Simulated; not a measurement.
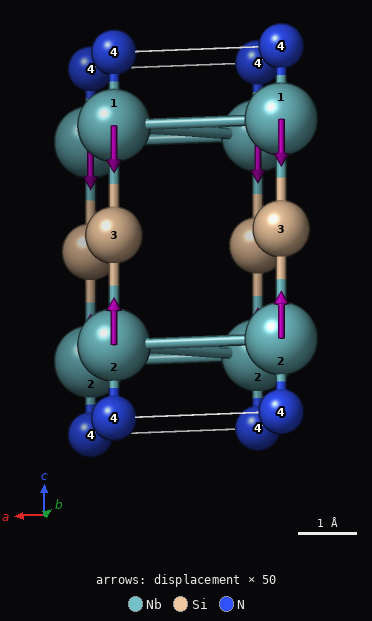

This is a relaxation of crystalline Nb$_{2}$SiN (a generated structure, set up in P6/mmm) (coarse preliminary run). The starting structure is drawn; purple arrows show the displacements (the part carried along by the change of the cell is left out), 50 times their true length.

The picture is a ball-and-stick view of the cell of the calculation, seen from a free direction.

Method: DFT PBE, scalar-relativistic, plane waves, PAW.

The input:
```yaml
crystal:
  lattice:
    - [3.17498395, 0.0, 0.0]
    - [-1.58749197, 2.74961675, 0.0]
    - [0.0, 0.0, 6.43504972]
  atoms:
    - { symbol: Nb, position: [0.0, 0.0, 0.80013914] }
    - { symbol: Nb, position: [0.0, 0.0, 0.19986086] }
    - { symbol: Si, position: [0.0, 0.0, 0.5] }
    - { symbol: "N", position: [0.0, 0.0, 0.0] }
basis:
  ecutwfc: 420
kpoints:
  mp_grid: { grid: [6, 6, 4] }
hamiltonian:
  xc: pbe
scf:
  occupations: { method: gaussian, width: 0.1 }
  lower_state_search: "off"
output:
  forces: true
  stress: true
  eigenvalues: true
relax:
  adjacent_minimum: "off"
  f_tol: 0.04
  max_steps: 70
  cell: { stress_tol: 0.4 }
```

Launched with:
```bash
dft run input.yaml --threads 1 --pin off --max-ram 2048MiB --backend cpu --events-out ev --progress --plain --runs-dir out
```

### What did the optimiser do to the structure, and how much energy did it gain?

After 14 accepted moves (16 points after the start) the energy has fallen by 8061 meV per atom. Largest force component: 54 eV/Å at the start, 0.00073 eV/Å at the end. Pressure: 203.13 GPa at the start and 0.01 GPa at the end. At 2 points the geometry stayed and the basis and grid were re-selected for the new cell (energy shift of 92.5 meV per atom at most each time). The largest moves relative to the cell, 0.017 Å, are those of Nb1 and Nb2. Nb2 goes along +c. Si and N stay in place. Cell: a = b 3.175 → 2.955 Å (−6.9 %), c 6.435 → 9.209 Å (+43.1 %). Volume +24.0 %. Among the contacts that change: Nb1–Nb2 2.572 → 3.715 Å, Nb1–Si3 1.931 → 2.747 Å, Nb1–N4 1.286 → 1.858 Å, Nb1–Nb1 3.175 → 2.955 Å. Near contacts open: Nb1–Nb2 (2.57 → 3.72 Å). The space group stays P6/mmm (No. 191).

The PBE cell relaxation behind this (4 atoms in its input) took 33 s of wall time on one thread of Arm Neoverse V2, with a peak memory of 0.34 GiB. The host was shared, so the time is rough. The program was a development build.
